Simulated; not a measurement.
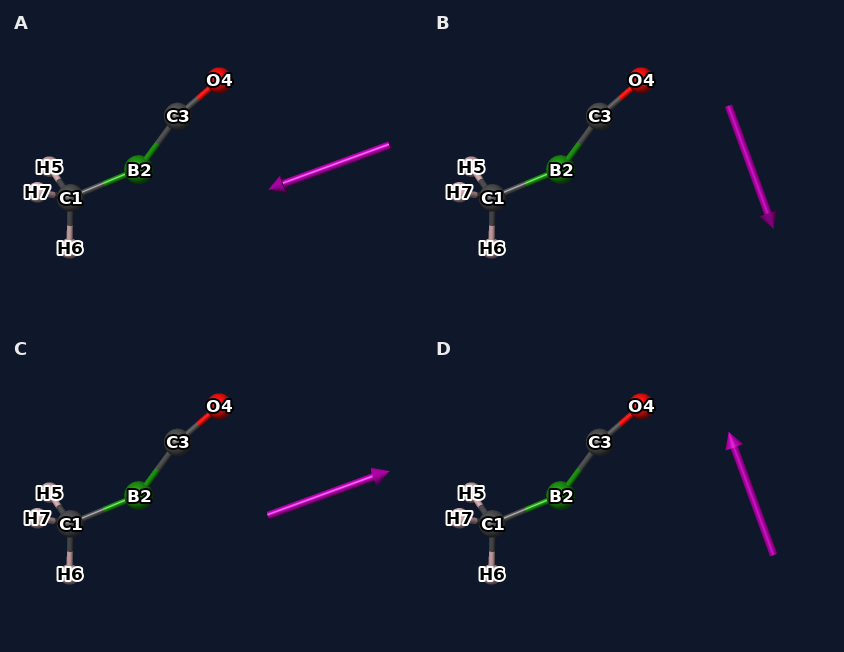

The same molecule four times, each with an arrow. Computed geometry: PBE0-D4/def2-TZVP optimisation. No frequency run is at hand to confirm it as a minimum. Method: RKS PBE0-D4/def2-TZVP.

**Which arrow points along the dipole moment, from the negative to the positive end?**

A. The dipole moment is 2.47 D; it points from the side of O4 to the side of H5, H6, H7 (the outermost atoms at the two ends).

The PBE0-D4/def2-TZVP run behind this (7 atoms in its input) needed 29 s on 2 threads of Arm Neoverse V1. The host was shared, so the time is rough. The program was a development build.
